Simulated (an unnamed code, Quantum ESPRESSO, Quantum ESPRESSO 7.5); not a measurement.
# Thickness dependence of 1T-NiSe2

Wanted: polarisability and band edges of 1T-NiSe2, layer by layer.

Main program and level: Quantum ESPRESSO 7.5; plane-wave DFT, PBEsol, GBRV ultrasoft pseudopotentials (geometry by the unnamed code with PAW datasets; geometry under PBE and PBE-D3(BJ)).

### 1. The starting structure

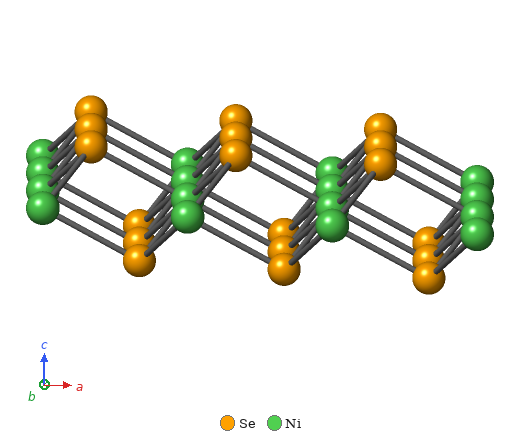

Start, viewed nearly edge on; selenium orange, nickel green. 3×3×1 cells are drawn. Some periodic images of atoms are drawn too.

The cell holds 3 atoms: 2 Se and 1 Ni. Its edges and angles: a = 3.550 Å, b = 3.550 Å, c = 19.241 Å, α = 90.0°, β = 90.0°, γ = 120.0°. It derives from NiSe2. Vacuum lies along c.

This run has no spin polarisation, although Ni can carry a moment. A spin-polarised state was not tried and may lie lower.

### 2. Geometry from the unnamed code, 1 layer

A relaxation in the unnamed code fixes the structure of this slab for the runs on it.

File input.yaml:

```yaml
crystal:
  lattice:
    - [3.55, 0.0, 0.0]
    - [-1.775, 3.0743901834, 0.0]
    - [0.0, 0.0, 19.2414840322]
  atoms:
    - { symbol: Se, position: [0.6666666667, 0.3333333333, 0.4417538681] }
    - { symbol: Ni, position: [0.0, 0.0, 0.5] }
    - { symbol: Se, position: [0.3333333333, 0.6666666667, 0.5582461319] }
kpoints:
  mp_grid: { grid: [12, 12, 1] }
hamiltonian:
  xc: pbe
scf:
  occupations: { method: fermi_dirac, width: 0.05 }
  convergence: { dr2_threshold: 1.0e-08 }
efield:
  axis: 3
  dipole_correction: true
  ramp_position: 0.97
  ramp_width: 0.04
relax:
  f_tol: 0.01
  cell: { fix: [c, alpha, beta] }
output:
  write_potential: true
  write_density: true
  volumetric_format: npy
```

Started as:

```bash
dft run input.yaml --threads 4 --pin off --max-ram 16384MiB --backend cpu --events-out ev --progress --plain --runs-dir out
```

Numbers of over 12 decimals in the logs are rounded to 6 here.

Log:

```text
Warning: relax.cell: scf.convergence.dr2_threshold = 1e-8 eV is looser than the 3e-10 eV advised for a relaxation that steers and ends on the stress (1e-10 eV for each atom of the cell: 3). What an SCF threshold leaves in a stress goes as its square root, and in the free energy as the threshold itself, and one threshold admits the most on a small cell: [figures from the program's tests cut] Set scf.convergence.dr2_threshold to 3e-10 eV or tighter. The threshold is an SCF's pass mark: one that does not reach it within its budget of iterations ends unconverged, or closes short of it on a stop that the run arms, and scf.convergence.dr2_threshold's page says what that costs each kind of run
Engine: dft, aarch64-unknown-linux-gnu
Pseudopotentials: kind: paw
Pseudopotential: Se, paw, valence charge 16, recommended cutoff 420 eV (normal), Se.paw
Pseudopotential: Ni, paw, valence charge 18, recommended cutoff 420 eV (normal), Ni.paw
Functional definition: PBE
  parameter kappa = 0.804
  parameter beta = 0.066725
  exchange = pbe_x(kappa = kappa, mu = beta*pi^2/3)
  correlation = pbe_c(beta = beta)
Crystal: 3 atoms, lattice volume = 210.003 Å³
Basis set: ecut = 420 eV, 4067 PW (Γ), exchange–correlation on 48×48×270 points (8 copies of the dense FFT grid, shifted against one another)
Bands: 30, of which v1, the nominal top of the filled ones, is band 25 counted from 1 (24 counted from 0)
Symmetry: 6 space group operations
k-points: 19 of 144 (time reversal used)
Non-local potential: Se, projectors of the file, l = 0: 2, l = 1: 2, l = 2: 3, l = 3: 1
Non-local potential: Ni, projectors of the file, l = 0: 3, l = 1: 2, l = 2: 3, l = 3: 1
PAW form: soft (Blöchl's): semilocal exchange-correlation on the pseudo side does not see the compensation charge
PAW one-centre angular grid: Se, 590 points (default); XC on 64 Gauss nodes
PAW one-centre angular grid: Ni, 590 points (default); XC on 64 Gauss nodes
Initial density: superposition of atomic densities (neutral atoms: chi_scale 0, normalization atom), corrected by the library's trained network
Initial wavefunctions: pseudopotential atomic-orbital guess
Functional: x = pbe(κ = 0.804, μ = 0.219515), c = pbe(β = 0.066725)
SCF iter   1: F=—  HF=-16778.470826 eV  |F-HF|=—  |Δ(HF+E_count)|=         —  Δρ=4.59e-3  dr2=3.81e-2  ethr=1.77e-3  p=-0.000 e·Å  D=-4.57e-6 V/Å  ΔV_dip=0.00 eV  dr2_dipole=1.53e-7  V_vac-E_F(+/−)=4.96/4.96 eV  ⟨swp⟩=8.1  Hψ=2702  notcnv=0
efield: sawtooth ramp at fractional position 0.9700 (set: `efield.ramp_position`, or a place that a band, a saddle search or an elastic batch's reference lends), width 0.0400; the density the first Hamiltonian is built on has a dipole p = -0.000 e·Å; the dipole correction subtracts the counter field D = -4.57e-6 V/Å, which shifts the + side's vacuum level by +0.00 eV against the − side's; the planar-averaged density in the ramp window peaks in size at 1.4e-5 e/Å³
preconditioner: auto → Resta (q_TF=auto, 2.148 Å⁻¹)  ε∞=2.8  [insulator: Δε(μ)=0.393 eV  Ē_g=8.979 eV  σ=0.050 eV  W_gap=0.96  n_scr=42 (ndim 8)  ℏωp=12.0 eV  f_vac=0.711  D(μ)=0.10/eV (n_scr^D=0)  ε∞_Penn≈2.8  vacuum switching on, ρ_ref=5.8e-3 e/Å³]
SCF iter   2: F=—  HF=-16778.491286 eV  |F-HF|=—  |Δ(HF+E_count)|=   2.05e-2  Δρ=1.32e-2  dr2=2.83e-1  ethr=7.61e-5  p=0.000 e·Å  D=9.64e-5 V/Å  ΔV_dip=-0.00 eV  dr2_dipole=7.59e-7  V_vac-E_F(+/−)=4.98/4.98 eV  ⟨swp⟩=2.9  Hψ=1309  notcnv=0
preconditioner: auto → LDOS  [insulator: Δε(μ)=0.292 eV  Ē_g=9.079 eV  σ=0.050 eV  W_gap=0.90  n_scr=42 (ndim 8)  ℏωp=12.0 eV  f_vac=0.711  D(μ)=0.27/eV (n_scr^D=2)  ε∞_Penn≈2.8  β→1.0]
SCF iter   3: F=—  HF=-16778.467498 eV  |F-HF|=—  |Δ(HF+E_count)|=   2.38e-2  Δρ=2.79e-3  dr2=1.13e-2  ethr=7.61e-5  p=0.000 e·Å  D=4.31e-5 V/Å  ΔV_dip=-0.00 eV  dr2_dipole=4.08e-8  V_vac-E_F(+/−)=4.86/4.86 eV  ⟨swp⟩=3.0  Hψ=1191  notcnv=0
SCF iter   4: F=—  HF=-16778.466119 eV  |F-HF|=—  |Δ(HF+E_count)|=   1.38e-3  Δρ=2.55e-4  dr2=1.01e-4  ethr=2.26e-5  p=-0.000 e·Å  D=-1.46e-5 V/Å  ΔV_dip=0.00 eV  dr2_dipole=2.62e-8  V_vac-E_F(+/−)=4.85/4.85 eV  ⟨swp⟩=2.0  Hψ=896  notcnv=0
SCF iter   5: F=—  HF=-16778.466079 eV  |F-HF|=—  |Δ(HF+E_count)|=   3.95e-5  Δρ=5.11e-5  dr2=1.32e-5  ethr=2.03e-7  p=0.000 e·Å  D=1.30e-6 V/Å  ΔV_dip=-0.00 eV  dr2_dipole=7.19e-9  V_vac-E_F(+/−)=4.85/4.85 eV  ⟨swp⟩=3.0  Hψ=971  notcnv=0
SCF iter   6: F=—  HF=-16778.466099 eV  |F-HF|=—  |Δ(HF+E_count)|=   2.02e-5  Δρ=3.84e-5  dr2=2.98e-6  ethr=2.64e-8  p=-0.000 e·Å  D=-8.09e-6 V/Å  ΔV_dip=0.00 eV  dr2_dipole=1.56e-12  V_vac-E_F(+/−)=4.85/4.85 eV  ⟨swp⟩=2.3  Hψ=759  notcnv=0
SCF iter   7: F=—  HF=-16778.466124 eV  |F-HF|=—  |Δ(HF+E_count)|=   2.48e-5  Δρ=1.00e-5  dr2=1.86e-7  ethr=5.96e-9  p=-0.000 e·Å  D=-7.98e-6 V/Å  ΔV_dip=0.00 eV  dr2_dipole=2.16e-10  V_vac-E_F(+/−)=4.85/4.85 eV  ⟨swp⟩=1.6  Hψ=620  notcnv=0
SCF iter   8: F=-16778.466124 eV  HF=-16778.466124 eV  |F-HF|=2.38e-9  |Δ(HF+E_count)|=   2.05e-8  Δρ=6.30e-7  dr2=9.79e-10  ethr=2.00e-11  p=-0.000 e·Å  D=-9.70e-6 V/Å  ΔV_dip=0.00 eV  dr2_dipole=1.62e-11  V_vac-E_F(+/−)=4.85/4.85 eV  ⟨swp⟩=8.1  Hψ=4446  notcnv=0
SCF 1 converged in 8 iterations: F = -16778.466124 eV  dr2 = 9.79e-10
  greatest PAW one-centre occupation: 1.000 electrons in one spin orbital (limit 2), on the Ni atom at site 1 (counted from 0), in its partial waves of l = 1
relax step   1: F+E_penalty+E_count = -16778.46612399 eV  Δ(F+E_penalty+E_count) = +0.000e0 eV  max|allowed force component| = 1.321e0 eV/Å  Δτ_max = 0.0000 Å  P = +1.825 GPa  Ω = 210.003 Å³  fix = [c, alpha, beta]  reactions: c +2.259 GPa  (8 SCF iters, accepted)
Crystal: 3 atoms, lattice volume = 204.711 Å³
Basis set: ecut = 420 eV, 3971 PW (Γ), exchange–correlation on 48×48×270 points (8 copies of the dense FFT grid, shifted against one another)
Initial density: handed on by an earlier stage of this run
Initial wavefunctions: those handed on with the density
iter 1 solved again at ethr=9.70e-5 eV; its pass at ethr=3.10e-3 eV (dr2=4.85e-2 eV) is discarded
SCF iter   1: F=—  HF=-16778.616003 eV  |F-HF|=—  |Δ(HF+E_count)|=         —  Δρ=7.56e-3  dr2=4.99e-2  ethr=9.70e-5  p=-0.000 e·Å  D=-1.06e-5 V/Å  ΔV_dip=0.00 eV  dr2_dipole=2.22e-11  V_vac-E_F(+/−)=4.98/4.98 eV  ⟨swp⟩=1.8  Hψ=3254  notcnv=0
[...]
SCF iter   4: F=—  HF=-16778.613504 eV  |F-HF|=—  |Δ(HF+E_count)|=   9.46e-5  Δρ=1.76e-4  dr2=4.09e-5  ethr=9.22e-7  p=-0.000 e·Å  D=-1.66e-5 V/Å  ΔV_dip=0.00 eV  dr2_dipole=1.54e-10  V_vac-E_F(+/−)=4.93/4.93 eV  ⟨swp⟩=2.0  Hψ=752  notcnv=0
SCF iter   5: F=—  HF=-16778.613502 eV  |F-HF|=—  |Δ(HF+E_count)|=   2.14e-6  Δρ=2.09e-5  dr2=2.93e-7  ethr=8.18e-8  p=-0.000 e·Å  D=-1.94e-5 V/Å  ΔV_dip=0.00 eV  dr2_dipole=3.32e-10  V_vac-E_F(+/−)=4.94/4.94 eV  ⟨swp⟩=2.0  Hψ=708  notcnv=0
SCF iter   6: F=—  HF=-16778.613527 eV  |F-HF|=—  |Δ(HF+E_count)|=   2.57e-5  Δρ=2.74e-6  dr2=2.08e-8  ethr=5.86e-10  p=-0.000 e·Å  D=-1.20e-5 V/Å  ΔV_dip=0.00 eV  dr2_dipole=3.14e-9  V_vac-E_F(+/−)=4.94/4.94 eV  ⟨swp⟩=2.1  Hψ=839  notcnv=0
SCF iter   7: F=—  HF=-16778.613527 eV  |F-HF|=—  |Δ(HF+E_count)|=   1.30e-8  Δρ=1.81e-6  dr2=2.74e-8  ethr=2.00e-11  p=-0.000 e·Å  D=-2.51e-5 V/Å  ΔV_dip=0.00 eV  dr2_dipole=6.12e-9  V_vac-E_F(+/−)=4.94/4.94 eV  ⟨swp⟩=9.1  Hψ=3930  notcnv=0
SCF iter   8: F=-16778.613527 eV  HF=-16778.613527 eV  |F-HF|=3.38e-9  |Δ(HF+E_count)|=  5.68e-10  Δρ=1.55e-6  dr2=4.06e-9  ethr=2.00e-11  p=-0.000 e·Å  D=-1.64e-5 V/Å  ΔV_dip=0.00 eV  dr2_dipole=1.28e-10  V_vac-E_F(+/−)=4.94/4.94 eV  ⟨swp⟩=7.2  Hψ=3531  notcnv=0
SCF 3 converged in 8 iterations: F = -16778.613527 eV  dr2 = 4.06e-9
relax step   3: F+E_penalty+E_count = -16778.61352742 eV  Δ(F+E_penalty+E_count) = -3.977e-3 eV  max|allowed force component| = 7.978e-4 eV/Å  Δτ_max = 0.0161 Å  P = +0.085 GPa  Ω = 207.148 Å³  energy of the carried Pulay correction = +1.158e-4 eV  fix = [c, alpha, beta]  reactions: c +0.002 GPa  (8 SCF iters, accepted)
[...]
relax step   4: F+E_penalty+E_count = -16778.61394522 eV  Δ(F+E_penalty+E_count) = -4.178e-4 eV  max|allowed force component| = 7.805e-3 eV/Å  Δτ_max = 0.0059 Å  P = +0.010 GPa  Ω = 208.383 Å³  energy of the carried Pulay correction = +6.554e-5 eV  fix = [c, alpha, beta]  reactions: c +0.016 GPa  (8 SCF iters, accepted)
Initial wavefunctions: pseudopotential atomic-orbital guess (no wavefunctions were taken with the density)
iter 1 solved again at ethr=3.75e-7 eV; its pass at ethr=3.10e-3 eV (dr2=1.87e-4 eV) is discarded
SCF iter   1: F=—  HF=-16778.613862 eV  |F-HF|=—  |Δ(HF+E_count)|=         —  Δρ=3.47e-6  dr2=1.12e-8  ethr=3.75e-7  p=-0.000 e·Å  D=-1.88e-5 V/Å  ΔV_dip=0.00 eV  dr2_dipole=5.04e-13  V_vac-E_F(+/−)=4.95/4.95 eV  ⟨swp⟩=3.9  Hψ=4187  notcnv=0
efield: sawtooth ramp at fractional position 0.9700 (set: `efield.ramp_position`, or a place that a band, a saddle search or an elastic batch's reference lends), width 0.0400; the density the first Hamiltonian is built on has a dipole p = -0.000 e·Å; the dipole correction subtracts the counter field D = -1.88e-5 V/Å, which shifts the + side's vacuum level by +0.00 eV against the − side's; the planar-averaged density in the ramp window peaks in size at 1.9e-5 e/Å³
eigensolver tolerance schedule: the retry pair's looser diagonalisation over-reported the residual by 16788.14 of it (diagonalisation noise at an unbounded share of the residual, at the tolerance the schedule requests for it); recorded, not acted on — ethr = c·dr2/N_el stays at c = 1.0e-1
preconditioner: auto → LDOS  [insulator: Δε(μ)=0.241 eV  Ē_g=8.756 eV  σ=0.050 eV  W_gap=0.79  n_scr=30 (ndim 8)  ℏωp=12.1 eV  f_vac=0.699  D(μ)=0.24/eV (n_scr^D=2)  ε∞_Penn≈2.9  β→1.0]
SCF iter   2: F=—  HF=-16778.613893 eV  |F-HF|=—  |Δ(HF+E_count)|=   3.03e-5  Δρ=1.56e-5  dr2=3.01e-7  ethr=2.23e-11  p=-0.000 e·Å  D=-1.83e-5 V/Å  ΔV_dip=0.00 eV  dr2_dipole=5.13e-12  V_vac-E_F(+/−)=4.95/4.95 eV  ⟨swp⟩=4.3  Hψ=1758  notcnv=0
SCF iter   3: F=—  HF=-16778.613893 eV  |F-HF|=—  |Δ(HF+E_count)|=   7.21e-8  Δρ=1.01e-5  dr2=1.92e-7  ethr=2.23e-11  p=-0.000 e·Å  D=-1.87e-5 V/Å  ΔV_dip=0.00 eV  dr2_dipole=3.02e-13  V_vac-E_F(+/−)=4.95/4.95 eV  ⟨swp⟩=3.0  Hψ=1173  notcnv=0
SCF iter   4: F=-16778.613893 eV  HF=-16778.613893 eV  |F-HF|=3.23e-9  |Δ(HF+E_count)|=   2.02e-8  Δρ=6.82e-7  dr2=1.11e-9  ethr=2.00e-11  p=-0.000 e·Å  D=-1.87e-5 V/Å  ΔV_dip=0.00 eV  dr2_dipole=8.62e-14  V_vac-E_F(+/−)=4.95/4.95 eV  ⟨swp⟩=8.7  Hψ=4299  notcnv=0
SCF 5 converged in 4 iterations: F = -16778.613893 eV  dr2 = 1.11e-9
relax step   5: F+E_penalty+E_count = -16778.61389275 eV  Δ(F+E_penalty+E_count) = +5.247e-5 eV  max|allowed force component| = 7.839e-3 eV/Å  Δτ_max = 0.0000 Å  P = +0.009 GPa  Ω = 208.383 Å³  fix = [c, alpha, beta]  reactions: c +0.015 GPa  stress off target by 6.70e-3 GPa on what of the cell is left free  SCF on the basis re-selected at this cell (its energy is not comparable with the rows above)  (4 SCF iters)
basis re-selected at this cell: Δ(F+E_penalty+E_count) = +5.247e-5 eV, ΔP = -0.001 GPa vs the last step (what re-selecting the basis moved, of the pressure what is left beyond the Pulay correction that the steps carried, after the strain that the cell walked since its last selection, with what the two solves' SCF thresholds leave and, on support functions, any second-order correction that the steps lacked; it is no m [...]
SCF converged after 4 iterations
Free energy (F): -16778.613893 eV
Harris-Foulkes:  -16778.613893 eV  (|F-HF|=3.23e-9)
Internal energy: -16778.611193 eV  (E = F + TS)
E sigma→0 (E₀):  -16778.612543 eV
Entropy (-TS):   -0.002699 eV (-0.900 meV/atom)
Fermi energy:    -0.589775 eV
Dipole field:    D = -0.000018 V/Å  (p = -0.000021 e·Å, saw-weighted, corrected)
Work function:   Φ+ = 4.9499 eV   Φ− = 4.9496 eV
Levels:          The Fermi level and band energies are counted from a zero that moves with the ramp; work functions are not
--- Per-component energies (eV) ---
  E_band       = -1692.614653
  E_kinetic    = 517.778197
  E_local      = -51936.268546  (includes V_loc(G=0)·N_el)
  E_nonlocal   = -556.346517
  E_hartree    = 25336.791597
  E_xc         = -292.514461
  E_vxc        = -304.769222  (∫ρ·V_xc dr)
  E_paw        = -5451.892736  (= ΣΔE_a)
  E_vpaw       = -86.592519  (= ΣTr[D̂ρ^β])
  E_aug_tail   = -0.000665  (compensation charges beyond the density's cutoff)
  E_efield     = 0.000000  (sawtooth field / dipole correction)
  E_vefield    = 0.000177  (∫n·V_field dr)
  E_ewald      = 15603.841937
  E_smearing   = -0.002699  (= −TS)
  E_closure    = -0.000000  (closes the sum)
  Σ components = -16778.613893   (vs F -16778.613893, Δ=0.00e0)
--- Forces (eV/Å), atoms counted from 1 ---
  atom   1  Se    -0.00000000     0.00000000    -0.00783585
  atom   2  Ni     0.00000000     0.00000000    -0.00000379
  atom   3  Se     0.00000000     0.00000000     0.00783935
  max |Σ_I F_I| component: 2.91e-7 eV/Å
--- Stress (GPa, compression-positive) ---
        0.006696       0.000000       0.000000
       -0.000000       0.006696       0.000000
       -0.000000       0.000000       0.015061
  P = ⅓ Tr σ = 0.0095 GPa (0.095 kbar)
--- Band table (eV; the first three rows and the last of 19) ---
  k-point 0: bands = [... 21 lower, -2.2854, -1.5535, -0.6664, -0.6664, 0.8906, 0.8906, 3.6122, 4.0106, ... 1 higher]
  k-point 1: bands = [... 21 lower, -2.3727, -1.4293, -1.0413, -0.7851, 0.5011, 0.8543, 3.7751, 4.1202, ... 1 higher]
  k-point 2: bands = [... 21 lower, -2.6241, -1.6578, -1.1194, -1.1166, -0.2600, 0.7902, 4.1446, 4.3876, ... 1 higher]
  k-point 18: bands = [... 21 lower, -3.6662, -2.9500, -2.3078, -2.3078, -0.1367, -0.1367, 5.4082, 7.0746, ... 1 higher]
--- Relaxed structure (4 steps of the walk, 4 accepted, 1 SCFs on fresh bases) ---
  F+E_penalty+E_count = -16778.61389275 eV   max|allowed force component| = 7.839e-3 eV/Å   (the final SCF, on the basis selected at the relaxed cell)
  cell:  # Å, volume = 208.3831 Å³
    - [3.536280, -5.077501026767213e-19, 0]
    - [-1.768140, 3.062508, 0]
    - [0, 0, 19.2414840322]
  atoms:
    - { symbol: Se, position: [0.666667, 0.333333, 0.435450] }
    - { symbol: Ni, position: [0, 0, 0.500000] }
    - { symbol: Se, position: [0.333333, 0.666667, 0.564550] }
```

Wall time 14 s (4 threads of Arm Neoverse V1, shared host); peak memory 0.54 GiB.

The steps of the relaxation:

| step | energy less that of the first step (eV) | largest force component (eV/Å) | pressure (GPa) | volume (Å³) |
| --- | --- | --- | --- | --- |
| 1 | 0.0000 | 1.3207 | 1.82 | 210.00 |
| 2 | -0.1434 | 0.0492 | 0.17 | 204.71 |
| 3 | -0.1474 | 0.0008 | 0.09 | 207.15 |
| 4 | -0.1478 | 0.0078 | 0.01 | 208.38 |
| 5* | -0.1478 | 0.0078 | 0.01 | 208.38 |

Relaxation steps marked * repeat the geometry before them on a plane-wave basis chosen anew for their cell, so energy and pressure can jump there.

Forces are held to the 6 operations that the run works with; a distortion that breaks them can't arise in this run.

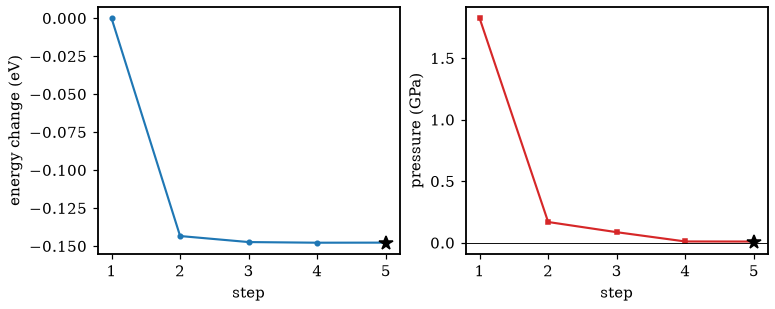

Energy and pressure along the relaxation. Stars mark steps on a basis chosen anew.

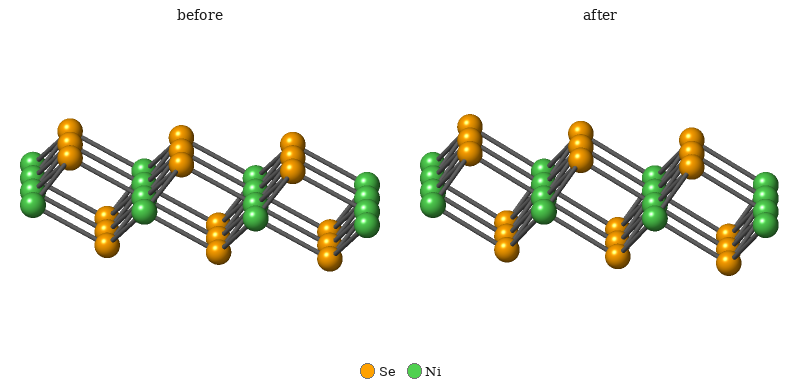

Before and after, at one scale.

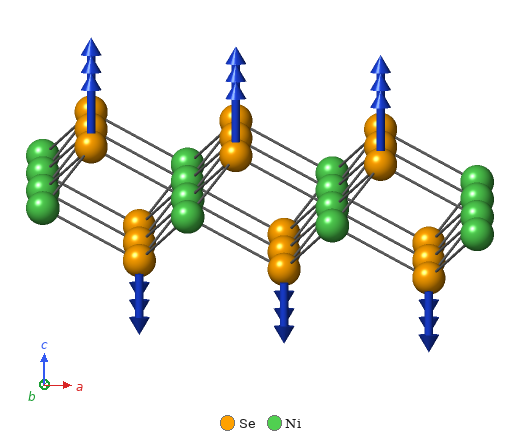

Displacements in the relaxation, exaggerated, measured against the changing cell; the longest in the cell stands for 0.12 Å. 3×3×1 cells are drawn. Some periodic images of atoms are drawn too.

| cell as run | before | after | change |
| --- | --- | --- | --- |
| a (Å) | 3.550 | 3.536 | -0.4 % |
| b (Å) | 3.550 | 3.536 | -0.4 % |

The atoms that moved most (Å, along periodic axes as changes of fractional coordinates times the final cell, across vacuum about the mean position):

| atom | dx | dy | dz | length |
| --- | --- | --- | --- | --- |
| Se1 | 0.000 | 0.000 | -0.121 | 0.121 |
| Se3 | 0.000 | 0.000 | 0.121 | 0.121 |

The relaxed structure:

```cif
data_structure
_symmetry_space_group_name_H-M 'P 1'
_symmetry_Int_Tables_number 1
_cell_length_a 3.5363
_cell_length_b 3.5363
_cell_length_c 19.2415
_cell_angle_alpha 90.000
_cell_angle_beta 90.000
_cell_angle_gamma 120.000
_cell_volume 208.38
loop_
_atom_site_label
_atom_site_type_symbol
_atom_site_fract_x
_atom_site_fract_y
_atom_site_fract_z
_atom_site_occupancy
Se1 Se 0.66667 0.33333 0.43545 1
Ni2 Ni 0.00000 0.00000 0.50000 1
Se3 Se 0.33333 0.66667 0.56455 1
```

This step gave:

```
free energy                                                      : -16778.6139 eV
energy at zero smearing                                          : -16778.6125 eV
smearing term TS                                                 : 0.002699 eV
Fermi energy                                                     : -0.5898 eV
gap by band count                                                : 0.2415 eV
symmetry operations                                              : 6
dipole along the normal                                          : -2.11e-5 e·Å
vacuum level at the upper face over a Fermi level inside the gap : 4.950 eV
vacuum level at the lower face over a Fermi level inside the gap : 4.950 eV
```

[end of part 1 of 8]

[Logs are printed without paths, hosts, clocks, repeated set-up lines and the standing remarks that a program may print on its own settings, such as how far it seeks lower states.]

[Hosts, paths, dates, database ids (printed as entryN), source tags and the programs' standing remarks are cut or masked in the printed files.]

[Maps of the electrostatic potential energy from the unnamed code leave out the sawtooth potential of an applied field or a dipole correction, so their vacuum need not be flat; planar profiles and work functions include it.]
